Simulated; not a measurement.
**TiC (model cell, started as wurtzite): phonon inputs changed**

Aim: a phonon run on TiC (model cell, started as wurtzite) at the usual settings, then tests of other inputs against it.

Main program and level: unnamed code; DFT PBEsol, scalar-relativistic, plane waves, PAW.

The structure was built from a prototype and need not be the compound's stable phase.

## (1) Set-up

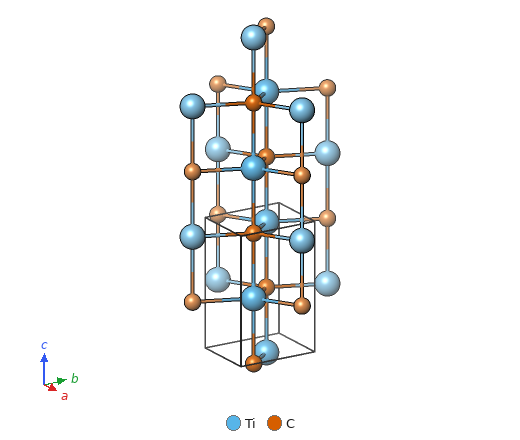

Start, viewed slightly off an axis; titanium blue, carbon orange. 1×1×2 cells are drawn. Some periodic images of atoms are drawn too.

## (2) Zone-centre response

The cell comes from relaxations at this level that are not shown. The zone centre comes first: it holds the modes that light can see, as far as symmetry allows. No field response is asked, since the mesh shows no gap.

input.yaml

```yaml
crystal:
  lattice:
    - [3.5825176278, 0.0, 0.0]
    - [-1.7912588139, 3.1025512751, 0.0]
    - [0.0, 0.0, 4.2497267574]
  atoms:
    - { symbol: Ti, position: [0.3333333333, 0.6666666667, -0.0625] }
    - { symbol: Ti, position: [0.6666666667, 0.3333333333, 0.4375] }
    - { symbol: C, position: [0.3333333333, 0.6666666667, 0.4375] }
    - { symbol: C, position: [0.6666666667, 0.3333333333, 0.9375] }
kpoints:
  mp_grid: { grid: [12, 12, 10] }
hamiltonian:
  xc: pbesol
scf:
  occupations: { method: methfessel_paxton, width: 0.15 }
output:
  eigenvalues: true
phonons:
  method: dfpt
```

Launch:

```bash
$ dft run input.yaml --threads 4 --pin off --max-ram 7168MiB --backend cpu --events-out ev --progress --plain --runs-dir out
```

Numbers of over 12 decimals in the logs are rounded to 6 here.

Output:

```text
zone centre: on kpoints.mp_grid the ground state, and the responses unless they are solved on pairs of k-points, stand on 258 of the mesh's 1440 k-points, reduced under 4 symmetry operations, with k and −k counted as one. Each operation leaves every solved displacement unchanged or reverses it
Engine: dft, aarch64-unknown-linux-gnu
Pseudopotentials: kind: paw
Pseudopotential: Ti, paw, valence charge 12, recommended cutoff 420 eV (normal), Ti.paw
Pseudopotential: C, paw, valence charge 4, recommended cutoff 420 eV (normal), C.paw
Functional definition: PBEsol
  exchange = pbesol_x
  correlation = pbesol_c
Crystal: 4 atoms, lattice volume = 47.235 Å³
Basis set: ecut = 420 eV, 909 PW (Γ), exchange–correlation on 48×48×64 points (8 copies of the dense FFT grid, shifted against one another)
Bands: 20, of which v1, the nominal top of the filled ones, is band 16 counted from 1 (15 counted from 0)
Symmetry: 24 space group operations
k-points: 258 of 1440 (irreducible under 4 space group operations, time reversal used)
Non-local potential: Ti, projectors of the file, l = 0: 3, l = 1: 2, l = 2: 3, l = 3: 1
Non-local potential: C, projectors of the file, l = 0: 2, l = 1: 2, l = 2: 1
PAW form: soft (Blöchl's): semilocal exchange-correlation on the pseudo side does not see the compensation charge
PAW frozen core: Ti, regenerated for the run's functional, and the local potential with it (the file was generated under x = pbe(κ = 0.804, μ = 0.219515), c = pbe(β = 0.066725))
PAW frozen core: C, regenerated for the run's functional, and the local potential with it (the file was generated under x = pbe(κ = 0.804, μ = 0.219515), c = pbe(β = 0.066725))
PAW one-centre angular grid: Ti, 590 points (default); XC on 64 Gauss nodes
PAW one-centre angular grid: C, 110 points (default); XC on 64 Gauss nodes
Initial density: superposition of atomic densities (neutral atoms: chi_scale 0, normalization atom), corrected by the library's trained network
Initial wavefunctions: pseudopotential atomic-orbital guess
Functional: x = pbesol(κ = 0.804, μ = 0.123457), c = pbesol(β = 0.046)
SCF iter   1: F=—  HF=-5443.655247 eV  |F-HF|=—  |Δ(HF+E_count)|=         —  Δρ=1.26e-2  dr2=7.30e-2  ethr=1.77e-3  ⟨swp⟩=4.1  Hψ=21553  notcnv=0
preconditioner: auto → Kerker (q_TF=auto, 2.557 Å⁻¹)  [metal: Δε(μ)=0.024 eV  Ē_g=6.363 eV  σ=0.150 eV  W_gap=0.13  n_scr=20 (ndim 8)  ℏωp=21.6 eV  f_vac=0.000  D(μ)=0.61/eV (n_scr^D=2)]
SCF iter   2: F=—  HF=-5443.638146 eV  |F-HF|=—  |Δ(HF+E_count)|=   1.71e-2  S|Δr|=    0.00e0  Δρ=5.25e-3  dr2=1.05e-2  ethr=2.28e-4  ⟨swp⟩=1.0  Hψ=7248  notcnv=0
SCF iter   3: F=—  HF=-5443.634844 eV  |F-HF|=—  |Δ(HF+E_count)|=   3.30e-3  S|Δr|=    0.00e0  Δρ=1.07e-3  dr2=4.49e-4  ethr=3.28e-5  ⟨swp⟩=2.2  Hψ=7493  notcnv=0
SCF iter   4: F=—  HF=-5443.634776 eV  |F-HF|=—  |Δ(HF+E_count)|=   6.83e-5  S|Δr|=    0.00e0  Δρ=3.14e-4  dr2=3.73e-5  ethr=1.40e-6  ⟨swp⟩=2.0  Hψ=6590  notcnv=0
SCF iter   5: F=—  HF=-5443.634777 eV  |F-HF|=—  |Δ(HF+E_count)|=   1.12e-6  S|Δr|=    0.00e0  Δρ=8.18e-5  dr2=4.39e-6  ethr=1.17e-7  ⟨swp⟩=2.1  Hψ=6864  notcnv=0
SCF iter   6: F=—  HF=-5443.634778 eV  |F-HF|=—  |Δ(HF+E_count)|=   5.69e-7  S|Δr|=    0.00e0  Δρ=2.41e-5  dr2=3.76e-7  ethr=1.37e-8  ⟨swp⟩=2.0  Hψ=7204  notcnv=0
SCF iter   7: F=—  HF=-5443.634776 eV  |F-HF|=—  |Δ(HF+E_count)|=   1.58e-6  S|Δr|=    0.00e0  Δρ=4.20e-6  dr2=6.02e-9  ethr=1.17e-9  ⟨swp⟩=2.0  Hψ=6900  notcnv=0
SCF iter   8: F=—  HF=-5443.634776 eV  |F-HF|=—  |Δ(HF+E_count)|=  1.49e-10  S|Δr|=    0.00e0  Δρ=1.22e-6  dr2=6.32e-10  ethr=1.88e-11  ⟨swp⟩=2.9  Hψ=9465  notcnv=0
SCF iter   9: F=—  HF=-5443.634776 eV  |F-HF|=—  |Δ(HF+E_count)|=  1.00e-11  S|Δr|=    0.00e0  Δρ=2.05e-7  dr2=1.65e-11  ethr=1.97e-12  ⟨swp⟩=2.0  Hψ=6758  notcnv=0
SCF iter  10: F=-5443.634776 eV  HF=-5443.634776 eV  |F-HF|=9.09e-13  |Δ(HF+E_count)|=  5.46e-12  S|Δr|=    0.00e0  Δρ=4.11e-8  dr2=6.24e-13  ethr=1.00e-12  ⟨swp⟩=5.0  Hψ=19786  notcnv=0
the search or the solves at the SCF's close seem to have found levels that the self-consistency loop had missed (the run counts 3). By its estimate they hold under 1e-12 electrons; where the run keeps them, the occupations were computed again with them
SCF 1 converged in 10 iterations: F = -5443.634776 eV  dr2 = 6.24e-13
  greatest PAW one-centre occupation: 0.999 electrons in one spin orbital (limit 2), on the Ti atom at site 1 (counted from 0), in its partial waves of l = 0
DFPT response loops at Γ: preconditioner auto → Kerker (q_TF=auto, 2.557 Å⁻¹) (partly filled bands, converged f_vac=0.000); β = 1.00, the filter's whole step (`scf.mixing.beta` (0.50) is not read by the response loops under this deck's `scf.mixing.preconditioner`; to damp them name `kerker` or `kerker_dos`, under which they read `scf.mixing.beta`, and type it under 1.00, their step now; both keys bind the ground state too); Broyden in place of MSR1
SCF converged after 10 iterations
Stability not checked: this state was not tested for a lower state beside it, because cold or Methfessel-Paxton smearing, or corrected tetrahedra, fill the levels in a way that the test cannot read (fill_not_monotonic; see scf.lower_state_search)
Free energy (F): -5443.634776 eV
Harris-Foulkes:  -5443.634776 eV  (|F-HF|=9.09e-13)
Internal energy: -5443.633734 eV  (E = F + TS)
E sigma→0 (E₀):  -5443.634516 eV
Entropy (-TS):   -0.001042 eV (-0.260 meV/atom)
Fermi energy:    11.756692 eV
--- Per-component energies (eV) ---
  E_band       = -303.238707
  E_kinetic    = 724.015623
  E_local      = -1941.267151  (includes V_loc(G=0)·N_el)
  E_nonlocal   = 67.880857
  E_hartree    = 781.032276
  E_xc         = -291.440028
  E_vxc        = -365.192507  (∫ρ·V_xc dr)
  E_paw        = -2233.035473  (= ΣΔE_a)
  E_vpaw       = -350.740362  (= ΣTr[D̂ρ^β])
  E_aug_tail   = 0.000259  (compensation charges beyond the density's cutoff)
  E_ewald      = -2551.141066
  E_core_change = 0.320970  (= ΣΔE_core)
  E_smearing   = -0.001042  (= −TS)
  E_closure    = -0.000000  (closes the sum)
  Σ components = -5443.634776   (vs F -5443.634776, Δ=0.00e0)
--- Band table (eV; the first three rows and the last of 258) ---
  k-point 0: bands = [... 12 lower, 9.2533, 9.2533, 9.3764, 12.5537, 12.5537, 13.6653, 13.9401, 14.8781]
  k-point 1: bands = [... 12 lower, 9.1928, 9.1928, 9.2262, 12.6649, 12.6979, 12.6979, 14.7430, 14.9184]
  k-point 2: bands = [... 12 lower, 9.0383, 9.0520, 9.0520, 11.4940, 13.0789, 13.0789, 14.9992, 14.9992]
  k-point 257: bands = [... 12 lower, 9.2810, 9.2810, 9.9945, 9.9945, 13.2261, 13.2261, 14.7311, 14.7311]
--- Phonons (Γ-DFPT): 4 representative perturbations + reference, on 258 of 1440 k-points (Σ response iterations 12) ---
  k mesh reduced under 4 symmetry operations, with k and −k counted as one. Each operation leaves every solved displacement unchanged or reverses it
  ASR residual: 1.265e-5 → 0.000e0 eV/Å²; symmetrization residual: 7.969e-7 eV/Å²
  ASR residual per site (eV/Å²): 1.27e-5 1.27e-5 4.15e-6 4.15e-6
  Γ frequencies (cm⁻¹): 0.00 0.00 0.00 276.39 316.08 316.08 391.48 576.81 576.81 591.21 613.05 613.05
  non-analytic LO–TO correction: not included (Born effective charges unavailable; polar crystals: no LO–TO splitting at Γ)
```

Elapsed: 25 s, on 4 threads of Arm Neoverse V2, shared host; peak memory 1.1 GiB.

The column dr2 measures how far the density is from self-consistency, as an energy; F and HF (Harris–Foulkes) agree once it is small.

Numbers from this step:

- volume per atom: 11.81 Å³
- gap on the k-mesh: 0 eV
- sum-rule residual before enforcement: 1.27e-5 eV/Å²
- point group: 6/mmm
- highest optical mode at the zone centre (no LO-TO term): 613.0 cm⁻¹
- lowest optical zone-centre mode: 276.4 cm⁻¹

Patterns of degenerate modes are one choice out of their space. Modes at Γ, with each element's share of the kinetic energy:

```
mode  frequency (cm⁻¹)  symmetry  Ti %  C %
   1               0.0  acoustic    80   20
   2               0.0  acoustic    80   20
   3               0.0  acoustic    80   20
   4             276.4       A2u    20   80
   5             316.1       E2g    95    5
   6             316.1       E2g    95    5
   7             391.5       B1g   100    0
   8             576.8       E2g     5   95
   9             576.8       E2g     5   95
  10             591.2       B1g     0  100
  11             613.0       E1u    20   80
  12             613.0       E1u    20   80
```

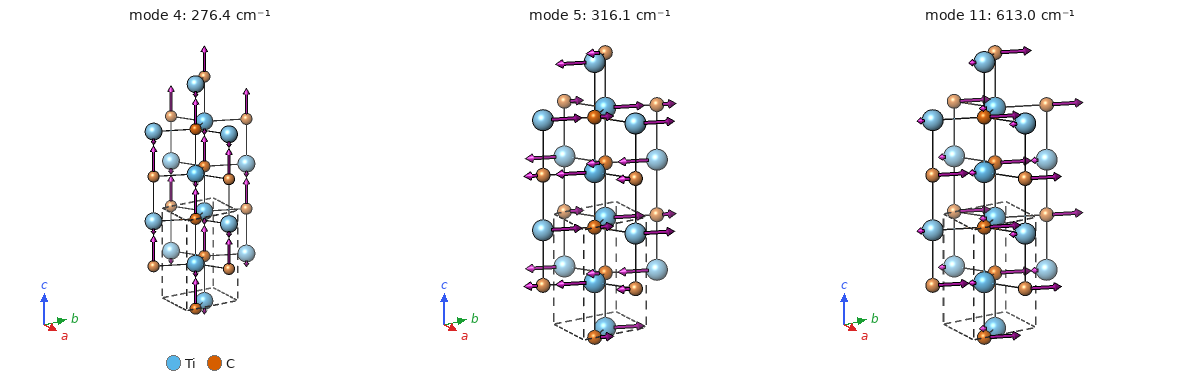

Displacement patterns of modes 4, 5 and 11 at Γ; arrows are exaggerated. 1×1×2 cells are drawn. Some periodic images of atoms are drawn too.

Before it was imposed, the acoustic sum rule was missed by 1.3e-5 eV/Å². Small misses are needed for a sound result but don't prove that mesh and cutoff are converged. The lowest optical mode is real, 276 cm⁻¹.

## (3) Phonons on a q mesh

Stability and thermal properties need the whole zone. Linear response on a 3×3×2 q mesh gives force constants as far as a supercell of that size would.

input.yaml: that of step 2 with these lines changed.

```diff
@@ -20 +20,9 @@
   method: dfpt
+  qmesh: [3, 3, 2]
+  temperatures: { t_max: 1000, t_step: 50 }
+  qpath:
+    path:
+      - [[0.0, 0.0, 0.0], [0.5, 0.0, 0.0], [0.33333333, 0.33333333, 0.0], [0.0, 0.0, 0.0], [0.0, 0.0, 0.5], [0.5, 0.0, 0.5], [0.33333333, 0.33333333, 0.5], [0.0, 0.0, 0.5]]
+      - [[0.5, 0.0, 0.5], [0.5, 0.0, 0.0]]
+      - [[0.33333333, 0.33333333, 0.5], [0.33333333, 0.33333333, 0.0]]
+    npoints: 10
```

Output:

```text
Warning: phonons: the dynamical matrix that this run interpolates holds no multipole term above the dipole-dipole one, and a site of this crystal is no centre of inversion, so its interpolated transverse optical and acoustic branches and sound speeds can stay off near Gamma, and the density of states and the thermodynamics with them. What a run solves at a wave vector of phonons.qpoints, Gamma apart, where the deck admits one, is free of this, and under fd what a larger phonons.supercell samples
[...]
Crystal: 4 atoms, lattice volume = 47.235 Å³
Basis set: ecut = 420 eV, 909 PW (Γ), exchange–correlation on 48×48×64 points (8 copies of the dense FFT grid, shifted against one another)
Bands: 20, of which v1, the nominal top of the filled ones, is band 16 counted from 1 (15 counted from 0)
Symmetry: 24 space group operations
k-points: 114 of 1440
[...]
SCF iter   1: F=—  HF=-5443.655313 eV  |F-HF|=—  |Δ(HF+E_count)|=         —  Δρ=1.26e-2  dr2=7.30e-2  ethr=1.77e-3  ⟨swp⟩=4.1  Hψ=9470  notcnv=0
[...]
SCF iter  10: F=-5443.634776 eV  HF=-5443.634776 eV  |F-HF|=9.09e-13  |Δ(HF+E_count)|=  7.28e-12  S|Δr|=    0.00e0  Δρ=4.14e-8  dr2=6.25e-13  ethr=1.00e-12  ⟨swp⟩=5.0  Hψ=8678  notcnv=0
[...]
SCF 1 converged in 10 iterations: F = -5443.634776 eV  dr2 = 6.25e-13
[...]
iter 1 solved again at ethr=5.19e-8 eV; its pass at ethr=3.10e-3 eV (dr2=1.66e-5 eV) is discarded
SCF iter   1: F=—  HF=-5443.634775 eV  |F-HF|=—  |Δ(HF+E_count)|=         —  Δρ=3.16e-7  dr2=2.89e-11  ethr=5.19e-8  ⟨swp⟩=3.2  Hψ=15097  notcnv=0
eigensolver tolerance schedule: the retry pair's looser diagonalisation over-reported the residual by 575854.44 of it (diagonalisation noise at an unbounded share of the residual, at the tolerance the schedule requests for it); recorded, not acted on — ethr = c·dr2/N_el stays at c = 1.0e-1
[...]
SCF iter   2: F=—  HF=-5443.634776 eV  |F-HF|=—  |Δ(HF+E_count)|=   1.12e-6  S|Δr|=    0.00e0  Δρ=1.67e-7  dr2=6.99e-12  ethr=1.00e-12  ⟨swp⟩=2.4  Hψ=9643  notcnv=0
SCF iter   3: F=-5443.634776 eV  HF=-5443.634776 eV  |F-HF|=0.00e0  |Δ(HF+E_count)|=  9.09e-13  S|Δr|=    0.00e0  Δρ=1.06e-7  dr2=2.84e-12  ethr=1.00e-12  ⟨swp⟩=1.0  Hψ=5016  notcnv=0
SCF 2 converged in 3 iterations: F = -5443.634776 eV  dr2 = 2.84e-12
phonons: the bands overlap, so this run is a metal and interpolates without the dipole-dipole term. If the crystal is really an insulator or semiconductor, its LO-TO splitting is missing
NSCF: frozen V_eff on 114 k-points
[...]
DFPT response loops at q = (0, 0, 0) (fractional): preconditioner auto → Kerker (q_TF=auto, 2.557 Å⁻¹) (partly filled bands, converged f_vac=0.000); β = 1.00, the filter's whole step (`scf.mixing.beta` (0.50) is not read by the response loops under this deck's `scf.mixing.preconditioner`; to damp them name `kerker` or `kerker_dos`, under which they read `scf.mixing.beta`, and type it under 1.00, their step now; both keys bind the ground state too); Broyden in place of MSR1
[...]
SCF converged after 10 iterations
[...]
Free energy (F): -5443.634776 eV
[...]
Internal energy: -5443.633734 eV  (E = F + TS)
E sigma→0 (E₀):  -5443.634516 eV
Entropy (-TS):   -0.001042 eV (-0.260 meV/atom)
Fermi energy:    11.756692 eV
[...]
--- Band table (eV; the first three rows and the last of 114) ---
  k-point 0: bands = [... 12 lower, 9.2533, 9.2533, 9.3764, 12.5537, 12.5537, 13.6653, 13.9401, 14.8781]
  k-point 1: bands = [... 12 lower, 9.1928, 9.1928, 9.2262, 12.6649, 12.6979, 12.6979, 14.7430, 14.9184]
  k-point 2: bands = [... 12 lower, 9.0383, 9.0520, 9.0520, 11.4940, 13.0789, 13.0789, 14.9992, 14.9992]
  k-point 113: bands = [... 12 lower, 9.1874, 9.1874, 10.1061, 10.1061, 12.7465, 12.7465, 15.2503, 15.2503]
--- Phonons (Γ-DFPT): 4 representative perturbations + reference (Σ response iterations 12) ---
  ASR residual: 1.363e-5 → 0.000e0 eV/Å²; symmetrization residual: 8.285e-7 eV/Å²
  ASR residual per site (eV/Å²): 1.36e-5 1.36e-5 4.23e-6 4.23e-6
[...]
--- Phonons (arbitrary-q DFPT): 6 irreducible q on the 3×3×2 mesh ---
  q = [0.0000, 0.0000, 0.0000] (star 1, of the zone-centre solve; hermiticity 1.01e-7, symmetrization 2.17e-13): -0.00 -0.00 0.00 276.39 316.08 316.08 391.48 576.81 576.81 591.21 613.05 613.05
  q = [0.0000, 0.0000, -0.5000] (star 1, 4 solved perturbations in 744 linear systems a pass and spin channel, the states on 258 of 1440 k-point pairs; hermiticity 1.79e-7, symmetrization 1.57e-11): 215.68 215.68 215.68 215.68 338.18 338.18 590.04 590.04 590.04 590.04 644.86 644.86
  q = [0.0000, 0.3333, 0.0000] (star 6, 6 solved perturbations on 468 of 1440 k-point pairs; hermiticity 2.08e-7, symmetrization 9.79e-8): 80.89 193.95 261.38 335.75 358.60 359.63 487.35 565.86 571.87 584.69 627.11 667.33
[...]
sum rule: each row above includes the acoustic sum rule's correction from the zone centre's row sums; it moved no ω² by more than (0.31 cm⁻¹)²
  mesh force constants: q→R imaginary residual 0.00e0; ASR residual 1.363e-5 → 0.000e0 eV/Å²; symmetrization residual 1.066e-14 eV/Å²
  interpolated dispersion: 93 rows × 12 modes
  density of states and harmonic sums: on the 21×21×16 q-mesh, interpolated from the force constants of a 3×3×2 supercell (no non-analytic term)
  largest difference from the sums on the solved wave vectors: F 2.64e-2 eV, S 4.07e-5 and C_V 1.43e-5 eV/K
  zero-point energy: 0.328113 eV/cell   skipped modes (ω ≤ 0): 3   left out of the sums: 3.54e-5 of the cell's modes: C_V's classical limit lies that fraction below 3 k_B per atom; for a crystal, a wire or a layer, F and S can be off by more, and a phonons.interpolated_qmesh denser along its periods is the remedy for the sampling
```

The job ended after 3.2 min (4 threads; peak memory 1.4 GiB).

This step gave:

| Quantity | Value |
| --- | --- |
| sum-rule residual before enforcement | 1.36e-5 eV/Å² |
| lowest frequency on the path | 0 cm⁻¹ |
| highest frequency on the path or at a solved wavevector | 708.4 cm⁻¹ |
| mean frequency | 441.1 cm⁻¹ |
| Debye temperature (second moment) | 880 K |
| logarithmic mean frequency | 398 cm⁻¹ |
| lowest mode on the q mesh (acoustic modes at Γ apart) | 80.89 cm⁻¹ |
| zero-point energy per atom | 82.03 meV |
| heat capacity at 300 K | 17.17 J/(mol atoms K) |
| vibrational entropy at 300 K | 13.38 J/(mol atoms K) |

Frequencies (cm⁻¹) solved at each irreducible wavevector; negative means imaginary. Frequencies by wavevector, by row:

```
q in reciprocal lattice units  star  mode 1  mode 2  mode 3  mode 4  mode 10  mode 11  mode 12
                        0 0 0     1       0       0       0   276.4    591.2      613      613
                     0 0 -0.5     1   215.7   215.7   215.7   215.7      590    644.9    644.9
                   0 0.3333 0     6    80.9   193.9   261.4   335.8    584.7    627.1    667.3
                0 0.3333 -0.5     6   242.4   242.4   249.5   249.5    576.9    697.7    697.7
              0.3333 0.3333 0     2   203.8   295.1   295.1   334.6    610.4    645.6    645.6
           0.3333 0.3333 -0.5     2     257     257   293.2   293.2    584.9    702.4    702.4
```

Symmetry leaves 6 wavevectors to solve. The lowest mode among them, the acoustic zeros apart, lies at q = (0, 0.333, 0) and is real, 80.9 cm⁻¹.

## (4) Test: a key typed from memory

The change under test: a key typed from memory. Against the base run the input also has no q mesh and a cap on SCF iterations.

input.yaml, the sections that differ from step 3:

```yaml
scf:
  occupations: { method: methfessel_paxton, width: 0.15 }
  max_iter: 50
phonons:
  method: dfpt
  nq: [2, 2, 2]
# crystal, kpoints, hamiltonian, output: as in step 3
```

Output:

```text
Error: YAML parse error: error: line 22 column 3: unknown field `nq`, expected one of method, supercell, amplitude, qpath, qmesh, interpolated_qmesh, qpoints, eigenvectors, temperatures, dr2_threshold, exx_dynamical_matrix_threshold, symmetry_images, mixed_precision, dielectric, raman, dynamical_quadrupoles, non_analytic_term, field_mesh, carrier_screening, isolated, response_accuracy, lo_to_directions, rigid_motions [...]
  --> <input>:22:3
   |
20 | phonons:
21 |   method: dfpt
22 |   nq: [2, 2, 2]
   |   ^ unknown field `nq`, expected one of method, supercell, amplitude, qpath, qmesh, interpolated_qmesh, qpoints, eigenvectors, temperatures, dr2_threshold, exx_dynamical_matrix_threshold, symmetry_images, mixed_precision, dielectric, raman, dynamical_quadrupoles, non_analytic_term, field_mesh, carrier_screening, isolated, response_accuracy, lo_to_directions, rigid_motions, displaced_sites, displacement_patterns, masses, electron_phonon_deformation_potentials, third_order, lattice_thermal_conductivity, electrical_resistivity, superconductivity, electron_phonon_force_constants, electron_occupations, carrier_mobility, self_consistent, thermal_expansion, commensurate_couplings
```

Wall time 0.02 s (4 threads); peak memory 0.022 GiB.

The program refused the input before any cycle.

The program's message: “Error: YAML parse error: error: line 22 column 3: unknown field `nq`, expected one of method, supercell, amplitude, qpath, qmesh, interpolated_qmesh, qpoints, eigenvectors, temperatures, dr2_threshold …”

A key was misspelt on purpose.

(Continued in part 2 of 2.)

[Logs are printed without paths, hosts, clocks, repeated set-up lines and the standing remarks that a program may print on its own settings, such as how far it seeks lower states.]

[Hosts, paths, dates, database ids (printed as entryN), source tags and the programs' standing remarks are cut or masked in the printed files.]
